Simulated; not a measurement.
# ClF2GeH3: the cost of one run

Program: an electronic-structure code. Level of theory: RHF/def2-SVP. These are calculated values, not measurements.

## Step 1: Starting point

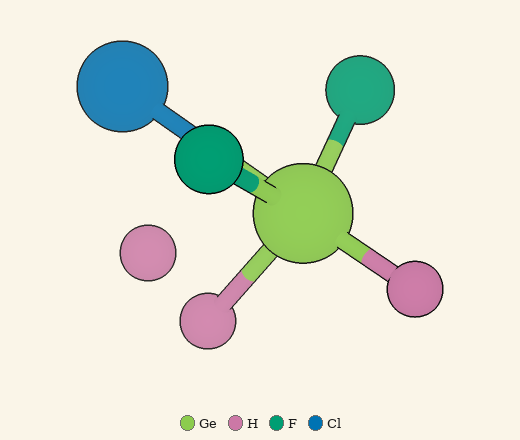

The starting structure, seen from a free direction (germanium green, hydrogen pink, fluorine teal, chlorine blue).

Coordinates:

```xyz
7

Ge    0.0000    0.0000    0.0000
H     0.0000    0.0000    1.9000
H     1.4616    0.0000   -0.5162
F    -0.7913    1.3709   -0.5594
F    -0.7913   -1.3709   -0.5594
Cl   -2.3914    0.0000    0.7946
H    -0.9803    0.0000    1.9424
```

## Step 2: Pulling towards end A

Springs on the bonds that form and break draw the guess towards this end; the thresholds are loose.

The input, input.yaml:

```yaml
crystal:
  periodic: [false, false, false]
  atoms:
    - { symbol: Ge, position_ang: [0.0, 0.0, 0.0] }
    - { symbol: H, position_ang: [0.0, 0.0, 1.9] }
    - { symbol: H, position_ang: [1.4616, 0.0, -0.5162] }
    - { symbol: F, position_ang: [-0.7913, 1.3709, -0.5594] }
    - { symbol: F, position_ang: [-0.7913, -1.3709, -0.5594] }
    - { symbol: Cl, position_ang: [-2.3914, 0.0, 0.7946] }
    - { symbol: H, position_ang: [-0.9803, 0.0, 1.9424] }
basis:
  gaussian: { orbitals: def2-SVP }
hamiltonian:
  xc: hf
relax:
  f_tol: 0.15
  max_steps: 25
  restrain:
    - { distance: [0, 5], at: 3.42, k: 30.0 }
    - { distance: [6, 1], at: 1.86, k: 30.0 }
    - { distance: [0, 1], at: 1.55, k: 30.0 }
    - { distance: [6, 5], at: 1.37, k: 30.0 }
```

The run is started by

```
$ dft run input.yaml --threads 1 --pin off --max-ram 2048MiB --backend cpu --events-out ev --progress --plain --runs-dir out
```

Q: Estimate wall time and peak memory on 1 thread of Arm Neoverse V1, shared host.

About 19 s, with a peak of 0.19 GiB.
